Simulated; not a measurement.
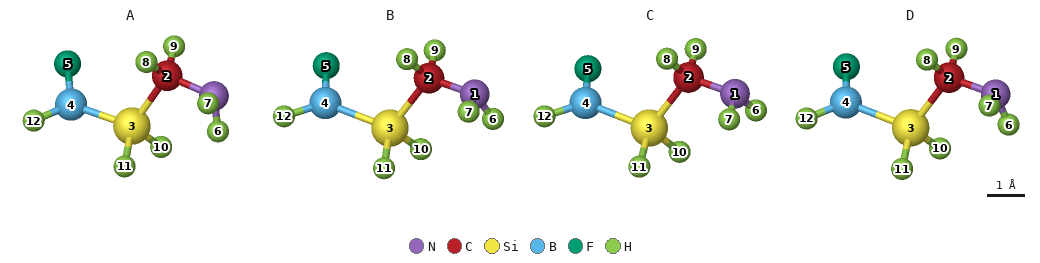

4 geometries from one relaxation of CH7BFNSi, in shuffled order. The picture is a ball-and-stick view, seen from a free direction.

The run was meant to prepare an end point of a later path (inversion) calculation, from a guessed geometry; whether the relaxed structure still is that end point isn't judged here.

Level of theory: RKS PBE0/def2-SVP. Set-up: no spin polarisation; force threshold 0.015 eV/Å; at most 40 steps.

Q: Order the frames from highest to lowest energy.

A: A, D, B, C. They are steps 0, 2, 3, 12, at +0.884 eV, +0.082 eV, +0.057 eV relative to the last. After 11 accepted moves (12 points after the start) the energy has fallen by 0.884 eV. The largest force component goes from 4.6 to 0.0093 eV/Å. The line search rejected the trial step at point 9 of the run, counted from 0. H6 moves most after the best rigid fit: 0.77 Å. By element the largest moves are H 0.77 Å, N 0.19 Å, B 0.17 Å, F 0.14 Å, Si 0.12 Å, C 0.10 Å. Among the contacts that change: Si3–B4 1.887 → 2.041 Å, B4–F5 1.460 → 1.325 Å, N1–H7 1.093 → 1.018 Å, C2–Si3 1.854 → 1.916 Å. Among the angles between lasting bonds that change: N1–C2–Si3 108.1° → 115.3°, Si3–B4–H12 119.3° → 125.5°, C2–N1–H7 104.8° → 110.7°. Among other motions, groups turn about N1–C2 by about 45°.

Cost: the PBE0/def2-SVP relaxation behind this (12 atoms in its input) took 36 s of wall time on 2 threads of Arm Neoverse V2, with a peak memory of 0.24 GiB. Launch command: `dft run input.yaml --threads 2 --pin off --max-ram 3072MiB --backend cpu --events-out ev --progress --plain --runs-dir out`. The host was shared, and the program was a development build.
